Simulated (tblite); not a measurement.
# Run report: C₂H₈F₂GeS, frequency calculation

System: C₂H₈F₂GeS, SMILES CSC.[F][GeH2][F].
Method: GFN2-xTB harmonic vibrations, gas phase (tblite 0.8.0).

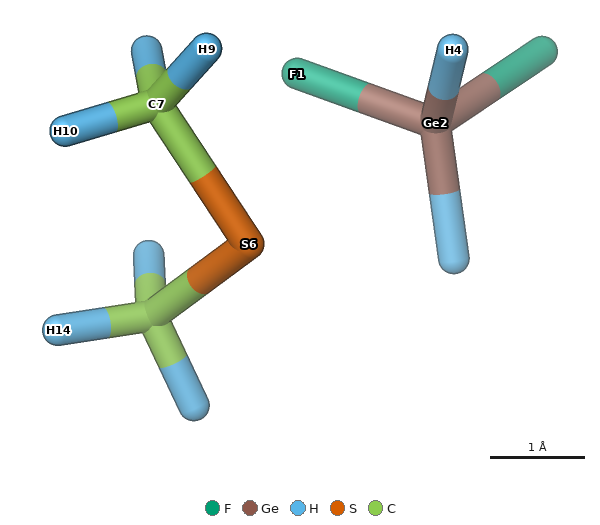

**Figure 1.** The structure (stick view, seen at an oblique angle; atoms are numbered from 1 in the order of the input). Sticks mark near contacts. Bond lengths as drawn: C–H 1.08 to 1.09 Å, C–S 1.81 Å, F–Ge 1.74 Å and Ge–H 1.49 Å.

Input file:
```
{"job": {"kind": "ir", "xc": "GFN2-xTB", "basis": "xTB"}, "charge": 0, "multiplicity": 1}
F     -1.446722     0.432288     0.985349
Ge    -0.066943    -0.171230     0.113831
F      0.966161     1.223747     0.276204
H      0.632595    -1.165930     0.969374
H     -0.383503    -0.148832    -1.338660
S     -1.861897    -2.549285    -0.132842
C     -2.256069    -2.683680     1.631659
C     -3.345703    -1.667944    -0.688996
H     -1.415562    -3.174019     2.111559
H     -3.152102    -3.285574     1.749265
H     -2.400387    -1.690948     2.047952
H     -3.387727    -0.690310    -0.217117
H     -3.270304    -1.562334    -1.766340
H     -4.221694    -2.256912    -0.434265
```

The first line tells a small driver script what to run in tblite; the rest is the geometry in Å.

Run on 1 CPU thread, shared host.

Launch command:
```bash
OMP_NUM_THREADS=1 python <driver script> task.json out
```

What the program printed:
```
mode    cm-1     km/mol
  1      35.7      2.51
  2      83.0      3.51
  3      86.5      4.72
  4      90.7     12.04
  5     124.1     12.72
  6     125.9     22.59
  7     150.5      0.61
  8     170.4     10.18
  9     202.7     27.68
 10     262.6      0.23
 11     464.8    193.09
 12     472.0    160.17
 13     474.5     72.15
 14     630.4     79.69
 15     659.1     11.37
 16     682.1    137.45
 17     718.2      2.82
 18     747.0     15.69
 19     896.8      1.22
 20     937.6      0.06
 21     973.6      2.54
 22    1010.3     22.88
 23    1317.5      0.17
 24    1324.6      0.25
 25    1436.7      5.40
 26    1443.0      4.63
 27    1445.0      7.64
 28    1451.3      8.76
 29    2003.5     44.12
 30    2062.2    414.81
 31    3027.2      1.14
 32    3029.5      1.34
 33    3036.3      9.91
 34    3037.6      1.83
 35    3059.0      2.40
 36    3061.6      6.42
ZPE 243.640  H(298)-E 275.501  G(298)-E 146.680 kJ/mol  S 432.07 J/(mol K)
```

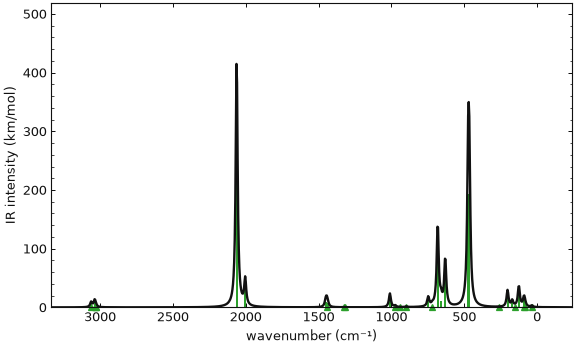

**Figure 2.** Harmonic infrared spectrum, unscaled: sticks (degenerate modes added up, dark ones marked on the axis) with a Lorentzian envelope of 16 cm⁻¹ full width, scaled to the tallest stick. 36 modes from 36 to 3062 cm⁻¹, none imaginary. The strongest line is at 2062 cm⁻¹ (415 km/mol).

Results in brief:

- outcome: converged
- total energy: −628.0674 eV
- zero-point energy: 58.2310 kcal/mol
- peak memory: 0.33 GiB

Cost: the GFN2-xTB harmonic vibrations run behind this (14 atoms in its input) took 0.49 s (wall time) on one thread of Arm Neoverse V1. The machine was shared with other jobs.
